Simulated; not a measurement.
# HfC/BP/TaC: conductance against the thickness of the layer, part 5 of 7

How fast does the current through HfC/BP/TaC fall with each added layer? The lower electrode is HfC rock salt(111), the upper one TaC rock salt(111); the barrier is BP zinc blende(111) (whole bilayers). In the first transport cell, after relaxation, the nearest pair of electrode and barrier is C–P at 2.42 Å, at a slant, at the lower face and C–B at 2.90 Å, at a slant, too long for a bond, at the upper one. A gap without bonds adds to the barrier. All share a net of side 3.217 Å, which strains the lower electrode by -2.2 %, the upper one by +1.6 % and the barrier by +0.0 %, against typed lattice constants near PBE's. The first steps treat the bulk electrodes alone.

PBE DFT, plane waves, PAW files (the session's first sound run).

So far, transmission at the Fermi level (a spin, zone mean): step 5 (the open system: T(E)) 0.0307. Also channels of the lower lead: step 5 0.312.

The structure was built from a prototype and need not be the compound's stable phase.

## (6) Conductance on a fine mesh, atomic planes in the barrier 4, gap between the electrodes 6.97 Å

Level of this step: PBE DFT, plane waves, PAW files; ballistic transmission by layer matching between semi-infinite leads.

System of this step: HfC/BP/TaC. The cell holds 34 atoms: 16 C, 7 Hf, 2 P, 2 B and 7 Ta. Cell: a = 3.217 Å, b = 3.217 Å, c = 57.331 Å, α = 90.0°, β = 90.0°, γ = 120.0°. Regions: left electrode, 15 atoms (8 C and 7 Hf); barrier, 4 atoms (2 P and 2 B); right electrode, 15 atoms (8 C and 7 Ta). Vacuum lies along c.

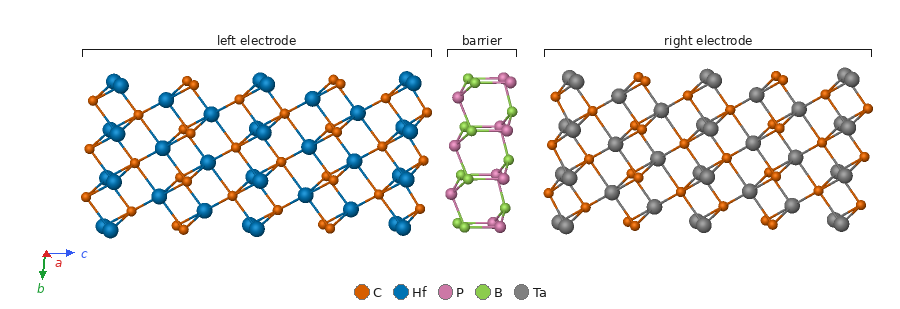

The cell of this step (carbon orange, hafnium blue, phosphorus pink, boron green, tantalum grey). 1×3×1 cells are drawn. Some periodic images of atoms are drawn too.

The conductance needs T(E) within ten thermal energies of the Fermi level, on steps under 1.5 kT, and a finer mesh (30×30), since the current can rest on few wavevectors.

Input file input.yaml:

```yaml
crystal:
  lattice:
    - [3.217, 0.0, 0.0]
    - [-1.6085, 2.786003724, 0.0]
    - [0.0, 0.0, 57.3314566921]
  atoms:
    - { symbol: C, position: [0.66666667, 0.33333333, 0.1220970197] }
    - { symbol: Hf, position: [0.0, 0.0, 0.1457863695] }
    - { symbol: C, position: [0.33333333, 0.66666667, 0.1694757192] }
    - { symbol: Hf, position: [0.66666667, 0.33333333, 0.1931650689] }
    - { symbol: C, position: [0.0, 0.0, 0.2168544186] }
    - { symbol: Hf, position: [0.33333333, 0.66666667, 0.2405437683] }
    - { symbol: C, position: [0.66666667, 0.33333333, 0.264233118] }
    - { symbol: Hf, position: [0.0, 0.0, 0.2879224677] }
    - { symbol: C, position: [0.33333333, 0.66666667, 0.3116118174] }
    - { symbol: Hf, position: [0.66666667, 0.33333333, 0.3353011671] }
    - { symbol: C, position: [0.0, 0.0, 0.3589905168] }
    - { symbol: Hf, position: [0.33333333, 0.66666667, 0.3826798665] }
    - { symbol: C, position: [0.66666667, 0.33333333, 0.4063692162] }
    - { symbol: Hf, position: [0.0, 0.0, 0.4300585659] }
    - { symbol: C, position: [0.33333333, 0.66666667, 0.4497836376] }
    - { symbol: P, position: [0.66666667, 0.33333333, 0.4767080067] }
    - { symbol: B, position: [0.0, 0.0, 0.4897510816] }
    - { symbol: P, position: [0.0, 0.0, 0.5241865686] }
    - { symbol: B, position: [0.33333333, 0.66666667, 0.5324031097] }
    - { symbol: C, position: [0.66666667, 0.33333333, 0.5712758057] }
    - { symbol: Ta, position: [0.0, 0.0, 0.5882954437] }
    - { symbol: C, position: [0.33333333, 0.66666667, 0.6105729466] }
    - { symbol: Ta, position: [0.66666667, 0.33333333, 0.6328504494] }
    - { symbol: C, position: [0.0, 0.0, 0.6551279522] }
    - { symbol: Ta, position: [0.33333333, 0.66666667, 0.677405455] }
    - { symbol: C, position: [0.66666667, 0.33333333, 0.6996829578] }
    - { symbol: Ta, position: [0.0, 0.0, 0.7219604606] }
    - { symbol: C, position: [0.33333333, 0.66666667, 0.7442379634] }
    - { symbol: Ta, position: [0.66666667, 0.33333333, 0.7665154662] }
    - { symbol: C, position: [0.0, 0.0, 0.788792969] }
    - { symbol: Ta, position: [0.33333333, 0.66666667, 0.8110704718] }
    - { symbol: C, position: [0.66666667, 0.33333333, 0.8333479746] }
    - { symbol: Ta, position: [0.0, 0.0, 0.8556254774] }
    - { symbol: C, position: [0.33333333, 0.66666667, 0.8779029803] }
kpoints:
  mp_grid: { grid: [12, 12, 1] }
scf:
  occupations: { method: fermi_dirac, width: 0.1 }
  max_iter: 150
hamiltonian:
  xc: pbe
output:
  transmission:
    kmesh: [30, 30]
    e_range: [-0.26, 0.27]
    de: 0.0375
    leads: [[6, 8], [26, 28]]
```

The run is started by

```console
dft run input.yaml --threads 4 --pin off --max-ram 10240MiB --backend cpu --events-out ev --progress --plain --runs-dir out
```

Numbers of over 12 decimals in the logs are rounded to 6 here.

What it wrote:

```text
[...]
Crystal: 34 atoms, lattice volume = 513.837 Å³
Basis set: ecut = 420 eV, 10199 PW (Γ)
Bands: 212, of which v1, the nominal top of the filled ones, is band 177 counted from 1 (176 counted from 0)
Symmetry: 6 space group operations
[...]
k-points: 19 of 144 (time reversal used)
[...]
SCF iter   1: F=—  HF=-185422.086610 eV  |F-HF|=—  |Δ(HF+E_count)|=         —  Δρ=2.54e-2  dr2=5.25e2  ethr=1.77e-3  ⟨swp⟩=7.0  Hψ=17667  notcnv=0  defer=102
[...]
SCF iter  10: F=-185420.460612 eV  HF=-185420.460612 eV  |F-HF|=9.54e-8  |Δ(HF+E_count)|=   1.63e-8  Δρ=1.80e-6  dr2=9.40e-8  ethr=2.83e-11  ⟨swp⟩=18.7  Hψ=22673  notcnv=0
SCF 1 converged in 10 iterations: F = -185420.460612 eV  dr2 = 9.40e-8
[...]
transmission: 395 of 3913 steps passed
transmission: 784 of 3913 steps passed
[...]
transmission: 3913 of 3913 steps passed
SCF converged after 10 iterations
Free energy (F): -185420.460612 eV
[...]
Internal energy: -185420.084993 eV  (E = F + TS)
E sigma→0 (E₀):  -185420.272802 eV
Entropy (-TS):   -0.375619 eV (-11.048 meV/atom)
Fermi energy:    12.313001 eV
[...]
--- Band table (eV; the first three rows and the last of 19) ---
  k-point 0: bands = [... 173 lower, 12.4596, 12.4596, 12.5688, 12.5816, 12.5816, 12.8466, 12.9339, 12.9339, ... 31 higher]
  k-point 1: bands = [... 173 lower, 12.2673, 12.5539, 12.6768, 12.7172, 12.7222, 12.8859, 12.9048, 13.0363, ... 31 higher]
  k-point 2: bands = [... 173 lower, 12.0089, 12.1992, 12.3483, 12.4028, 12.5871, 12.6952, 12.7297, 12.8926, ... 31 higher]
  k-point 18: bands = [... 173 lower, 11.6883, 11.7020, 12.1131, 12.9861, 13.0023, 13.0108, 13.2585, 13.3419, ... 31 higher]
--- Transmission ---
  basis      : 85 plane waves across, 43 finite elements along
  points     : 91, standing for a mesh of 30 x 30
  filling    : by the input's occupations and mesh, since the crystals that have channels conduct as metals do. If one of these is a semiconductor, that mesh has misplaced its level
[...]
filled         : 27.8 meV under the level at which it is neutral
    channels       : 3.033333e-1 a spin
    conductance    : 2.5593e14 S/m² at 300 K; may be off by some 0.0 % by where its bands' edges are placed, 13.3 % from the k-mesh, 2.0 % from the distance to neutral
    slowest decay  : 0.0484 /Å at (0.3000, 0.0667)
  crystal 1  : Ta1C1, at the sites [26, 28], period 2.5544 Å, over 17.88 Å; its Hamiltonian steps by up to 17.3 meV
[...]
filled         : 15.7 meV under the level at which it is neutral
    channels       : 1.313333e0 a spin
[...]
slowest decay  : 0.2383 /Å at (0.3333, 0.3333)
  junction   : crystal 0 to crystal 1, 16.36 to 41.28 Å
    transmission   : 3.425935e-2 a spin
    conductance    : 3.0414e13 S/m² at 300 K (3.6681e13 on every other point, 3.0665e13 on every other energy)
    error estimate : 0.8 % from the energy spacing and 0.0 % from band edges of the leads and from resonances (wavevectors taken as independent; lower de), 21.8 % from the k-mesh, 38.8 % from the steps of its leads' Hamiltonians or their offsets (lay more layers), 12.7 % from the distance to neutral
    resistance     : 3.0481e-2 Ω µm² beyond half of each lead's own
```

Wall time 93 s (4 threads of Intel Xeon 6975P-C (Granite Rapids), shared host); peak memory 3.3 GiB; 5.6 min of CPU time.

This step gave:

```yaml
free_energy: -185420.4606 eV
fermi_energy: 12.31 eV
transmission_at_the_fermi_level_a_spin_zone_mean: 0.03426
channels_of_the_lower_lead: 0.3033
channels_of_the_upper_lead: 1.313
potential_step_in_the_lower_lead: 53.5 meV
ballistic_conductance_of_the_lower_lead: 2.56e14 S/m²
potential_step_in_the_upper_lead: 17.3 meV
ballistic_conductance_of_the_upper_lead: 1.12e15 S/m²
junction_conductance: 3.04e13 S/m²
error_estimates_by_source_in_the_log_s_order: 0.8, 0, 21.8, 38.8, 12.7 %
resistance_area_product_beyond_the_leads: 0.03048 Ω um²
```

One spin. The transmission, zone mean by energy, zero at the Fermi level:

```csv
energy (eV),"transmission, zone mean"
-0.260,0.0369
-0.223,0.0280
-0.185,0.0171
-0.147,0.0231
-0.110,0.0243
-0.072,0.0273
-0.035,0.0309
0.003,0.0343
0.040,0.0376
0.077,0.0503
0.115,0.0620
0.152,0.0883
0.190,0.0896
0.228,0.0930
0.265,0.0969
```

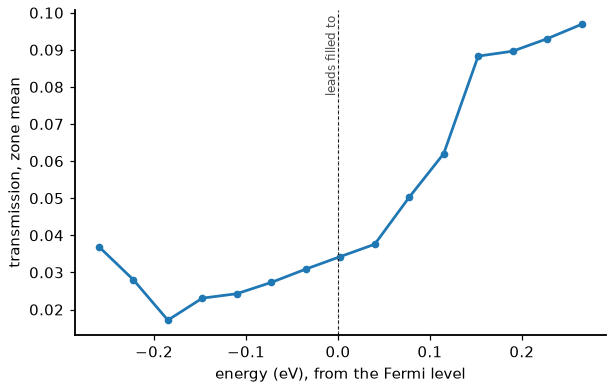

Transmission, zone mean, plotted against energy.

One spin. Open channels, zone mean against energy, zero at the Fermi level:

| energy (eV) | lower lead | upper lead |
| --- | --- | --- |
| -0.260 | 0.313 | 1.23 |
| -0.223 | 0.3 | 1.25 |
| -0.185 | 0.26 | 1.25 |
| -0.147 | 0.283 | 1.27 |
| -0.110 | 0.283 | 1.28 |
| -0.072 | 0.283 | 1.27 |
| -0.035 | 0.29 | 1.28 |
| 0.003 | 0.303 | 1.31 |
| 0.040 | 0.283 | 1.33 |
| 0.077 | 0.333 | 1.35 |
| 0.115 | 0.34 | 1.37 |
| 0.152 | 0.38 | 1.39 |
| 0.190 | 0.38 | 1.38 |
| 0.228 | 0.367 | 1.37 |
| 0.265 | 0.373 | 1.39 |

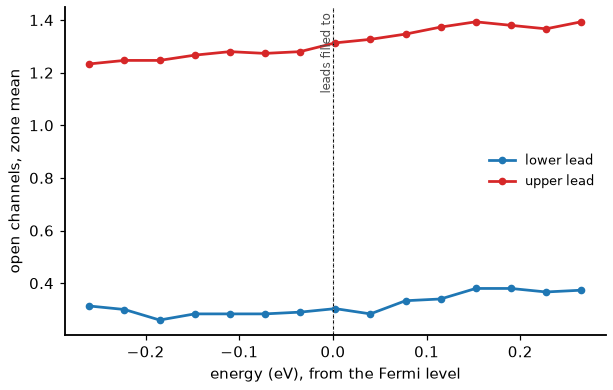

Open channels, zone mean against energy.

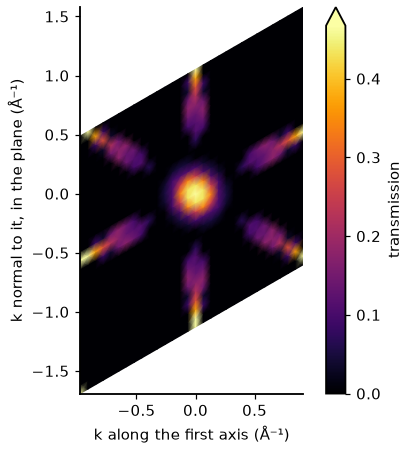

Transmission over k1 and k2. At 0.0025 eV from the Fermi level.

G = 3.0e13 S/m² (1/G = 0.0329 Ω µm²). The largest error estimate is 39 %, from the leads' potential steps. In the worse lead the potential repeats within 54 meV, which the program flags as too much for a lead, so G carries that doubt. By hand, Landauer's formula with T at one energy: G = (e²/h) ΣT / A = 3.874e-5 S × 0.0685 / 8.963 Å² = 3.0e13 S/m², with T summed over both spins. The printed value averages T over the Fermi window and is 1.0 times this.

## (7) Conductance, 36 atoms

System of this step: HfC/BP/TaC. The cell holds 36 atoms: 16 C, 7 Hf, 3 P, 3 B and 7 Ta. Its edges and angles: a = 3.217 Å, b = 3.217 Å, c = 60.002 Å, α = 90.0°, β = 90.0°, γ = 120.0°. Regions: left electrode, 15 atoms (8 C and 7 Hf); barrier, 6 atoms (3 P and 3 B); right electrode, 15 atoms (8 C and 7 Ta). Vacuum lies along c.

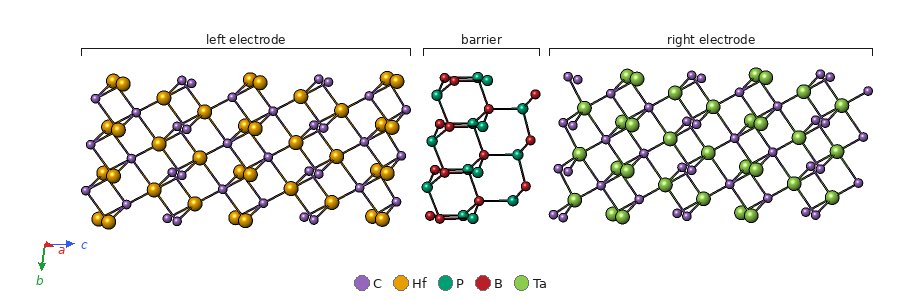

The cell of this step (carbon purple, hafnium orange, phosphorus teal, boron red, tantalum green). Bonds to atoms that aren't drawn are left out. 1×3×1 cells are drawn. Some periodic images of atoms are drawn too.

Barrier layers are added or taken out in the middle, and the relaxed faces stay.

Input file input.yaml:

```yaml
crystal:
  lattice:
    - [3.217, 0.0, 0.0]
    - [-1.6085, 2.786003724, 0.0]
    - [0.0, 0.0, 60.0024407756]
  atoms:
    - { symbol: C, position: [0.66666667, 0.33333333, 0.1166619209] }
    - { symbol: Hf, position: [0.0, 0.0, 0.1392967489] }
    - { symbol: C, position: [0.33333333, 0.66666667, 0.1619315769] }
    - { symbol: Hf, position: [0.66666667, 0.33333333, 0.1845664049] }
    - { symbol: C, position: [0.0, 0.0, 0.2072012329] }
    - { symbol: Hf, position: [0.33333333, 0.66666667, 0.2298360609] }
    - { symbol: C, position: [0.66666667, 0.33333333, 0.2524708889] }
    - { symbol: Hf, position: [0.0, 0.0, 0.2751057169] }
    - { symbol: C, position: [0.33333333, 0.66666667, 0.2977405449] }
    - { symbol: Hf, position: [0.66666667, 0.33333333, 0.3203753729] }
    - { symbol: C, position: [0.0, 0.0, 0.3430102009] }
    - { symbol: Hf, position: [0.33333333, 0.66666667, 0.3656450289] }
    - { symbol: C, position: [0.66666667, 0.33333333, 0.3882798569] }
    - { symbol: Hf, position: [0.0, 0.0, 0.4109146849] }
    - { symbol: C, position: [0.33333333, 0.66666667, 0.4297617031] }
    - { symbol: P, position: [0.66666667, 0.33333333, 0.4554875449] }
    - { symbol: B, position: [0.0, 0.0, 0.4679500127] }
    - { symbol: P, position: [0.0, 0.0, 0.5008526181] }
    - { symbol: B, position: [0.33333333, 0.66666667, 0.5117059255] }
    - { symbol: P, position: [0.33333333, 0.66666667, 0.5453672087] }
    - { symbol: B, position: [0.66666667, 0.33333333, 0.5532179938] }
    - { symbol: C, position: [0.0, 0.0, 0.5903602877] }
    - { symbol: Ta, position: [0.33333333, 0.66666667, 0.6066223035] }
    - { symbol: C, position: [0.66666667, 0.33333333, 0.6279081324] }
    - { symbol: Ta, position: [0.0, 0.0, 0.6491939613] }
    - { symbol: C, position: [0.33333333, 0.66666667, 0.6704797902] }
    - { symbol: Ta, position: [0.66666667, 0.33333333, 0.6917656191] }
    - { symbol: C, position: [0.0, 0.0, 0.713051448] }
    - { symbol: Ta, position: [0.33333333, 0.66666667, 0.7343372768] }
    - { symbol: C, position: [0.66666667, 0.33333333, 0.7556231057] }
    - { symbol: Ta, position: [0.0, 0.0, 0.7769089346] }
    - { symbol: C, position: [0.33333333, 0.66666667, 0.7981947635] }
    - { symbol: Ta, position: [0.66666667, 0.33333333, 0.8194805924] }
    - { symbol: C, position: [0.0, 0.0, 0.8407664213] }
    - { symbol: Ta, position: [0.33333333, 0.66666667, 0.8620522502] }
    - { symbol: C, position: [0.66666667, 0.33333333, 0.8833380791] }
kpoints:
  mp_grid: { grid: [12, 12, 1] }
scf:
  occupations: { method: fermi_dirac, width: 0.1 }
  max_iter: 150
hamiltonian:
  xc: pbe
output:
  transmission:
    kmesh: [30, 30]
    e_range: [-0.26, 0.27]
    de: 0.0375
    leads: [[6, 8], [28, 30]]
```

What it wrote:

```text
[...]
Crystal: 36 atoms, lattice volume = 537.776 Å³
Basis set: ecut = 420 eV, 10689 PW (Γ)
Bands: 217, of which v1, the nominal top of the filled ones, is band 181 counted from 1 (180 counted from 0)
Symmetry: 6 space group operations
[...]
k-points: 19 of 144 (time reversal used)
[...]
SCF iter   1: F=—  HF=-186334.560773 eV  |F-HF|=—  |Δ(HF+E_count)|=         —  Δρ=2.54e-2  dr2=6.22e2  ethr=1.77e-3  ⟨swp⟩=7.2  Hψ=18519  notcnv=0  defer=80
[...]
SCF iter  12: F=-186332.750331 eV  HF=-186332.750331 eV  |F-HF|=1.87e-8  |Δ(HF+E_count)|=   1.16e-9  Δρ=6.57e-7  dr2=1.86e-8  ethr=1.00e-12  ⟨swp⟩=11.2  Hψ=45888  notcnv=0
SCF 1 converged in 12 iterations: F = -186332.750331 eV  dr2 = 1.86e-8
[...]
transmission: 440 of 4368 steps passed
transmission: 876 of 4368 steps passed
[...]
transmission: 4368 of 4368 steps passed
SCF converged after 12 iterations
Free energy (F): -186332.750331 eV
[...]
Internal energy: -186332.346655 eV  (E = F + TS)
E sigma→0 (E₀):  -186332.548493 eV
Entropy (-TS):   -0.403677 eV (-11.213 meV/atom)
Fermi energy:    12.177696 eV
[...]
--- Band table (eV; the first three rows and the last of 19) ---
  k-point 0: bands = [... 177 lower, 12.3254, 12.3254, 12.4376, 12.4456, 12.4456, 12.7366, 12.8110, 12.8110, ... 32 higher]
  k-point 1: bands = [... 177 lower, 12.1338, 12.4226, 12.5856, 12.5870, 12.6061, 12.7495, 12.7607, 12.9007, ... 32 higher]
  k-point 2: bands = [... 177 lower, 11.8742, 12.1326, 12.2522, 12.2553, 12.4583, 12.5607, 12.5941, 12.7395, ... 32 higher]
  k-point 18: bands = [... 177 lower, 11.5774, 11.7156, 11.9777, 12.3416, 12.8684, 12.8732, 12.8749, 13.3133, ... 32 higher]
--- Transmission ---
  basis      : 85 plane waves across, 48 finite elements along
  points     : 91, standing for a mesh of 30 x 30
[...]
filled         : 26.0 meV under the level at which it is neutral
    channels       : 3.033333e-1 a spin
[...]
slowest decay  : 0.0473 /Å at (0.3000, 0.0667)
[...]
filled         : 12.0 meV under the level at which it is neutral
    channels       : 1.313333e0 a spin
[...]
slowest decay  : 0.2372 /Å at (0.3333, 0.3333)
  junction   : crystal 0 to crystal 1, 16.36 to 44.17 Å
    transmission   : 2.766313e-2 a spin
[...]
resistance     : 3.7753e-2 Ω µm² beyond half of each lead's own
```

Run time: 1.9 min. Hardware: 4 threads; peak memory 3.5 GiB; 7.2 min of CPU time.

This step gave:

```
free energy                                         : -186332.7503 eV
Fermi energy                                        : 12.18 eV
transmission at the Fermi level (a spin, zone mean) : 0.02766
potential step in the lower lead                    : 52.6 meV
potential step in the upper lead                    : 86.8 meV
ballistic conductance of the upper lead             : 1.13e15 S/m²
junction conductance                                : 2.49e13 S/m²
error estimates by source, in the log's order       : 0.7, 0.1, 10.6, 78, 10.6 %
resistance-area product beyond the leads            : 0.03775 Ω um²
```

One spin. Transmission, zone mean against energy, zero at the Fermi level:

| energy (eV) | transmission, zone mean |
| --- | --- |
| -0.260 | 0.0122 |
| -0.223 | 0.0122 |
| -0.185 | 0.0122 |
| -0.147 | 0.0310 |
| -0.110 | 0.0246 |
| -0.072 | 0.0237 |
| -0.035 | 0.0252 |
| 0.003 | 0.0277 |
| 0.040 | 0.0301 |
| 0.077 | 0.0414 |
| 0.115 | 0.0504 |
| 0.152 | 0.0590 |
| 0.190 | 0.0561 |
| 0.228 | 0.0559 |
| 0.265 | 0.0568 |

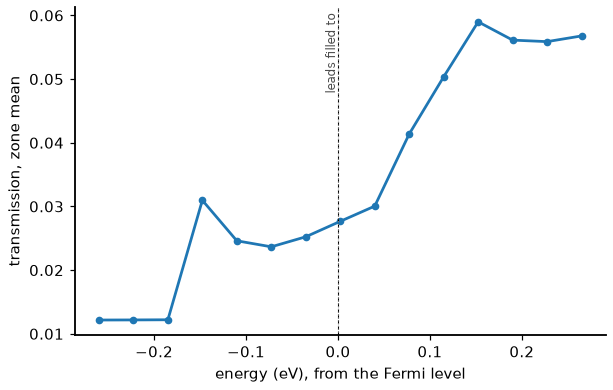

Transmission, zone mean, plotted against energy.

One spin. The open channels, zone mean by energy, zero at the Fermi level:

```
energy (eV)  lower lead  upper lead
     -0.260       0.313        1.23
     -0.223         0.3        1.25
     -0.185        0.26        1.25
     -0.147       0.283        1.27
     -0.110       0.283        1.28
     -0.072       0.297        1.27
     -0.035        0.29        1.28
      0.003       0.303        1.31
      0.040       0.283        1.34
      0.077       0.333        1.35
      0.115        0.34        1.37
      0.152        0.38        1.41
      0.190       0.367        1.39
      0.228       0.367        1.39
      0.265       0.373        1.39
```

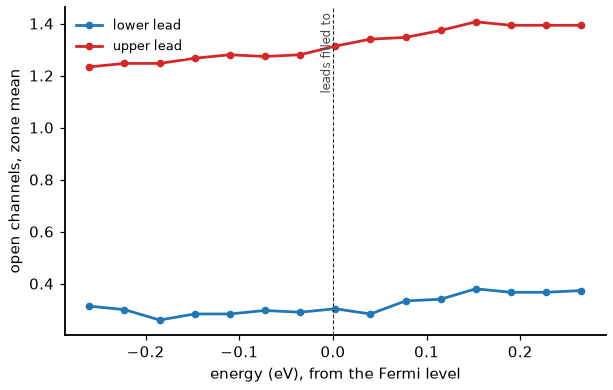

Open channels, zone mean against energy.

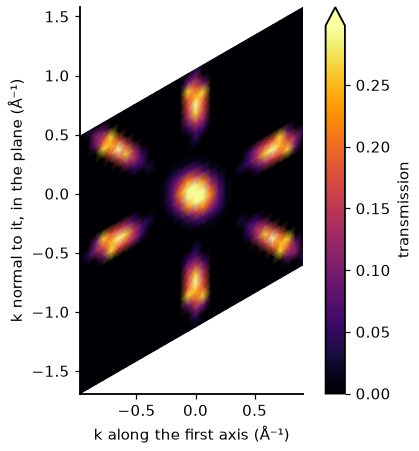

Transmission over k1 and k2. At 0.0025 eV from the Fermi level.

G = 2.5e13 S/m² (1/G = 0.0401 Ω µm²), 0.82 times the step before of this kind, a change inside the error estimates. The largest error estimate is 78 %, from the leads' potential steps. In the worse lead the potential repeats within 87 meV, which the program flags as too much for a lead, so G carries that doubt.

(Continued in part 6 of 7.)

[Logs are printed without paths, hosts, clocks, repeated set-up lines and the standing remarks that a program may print on its own settings, such as how far it seeks lower states.]

[Hosts, paths, dates, database ids (printed as entryN), source tags and the programs' standing remarks are cut or masked in the printed files.]
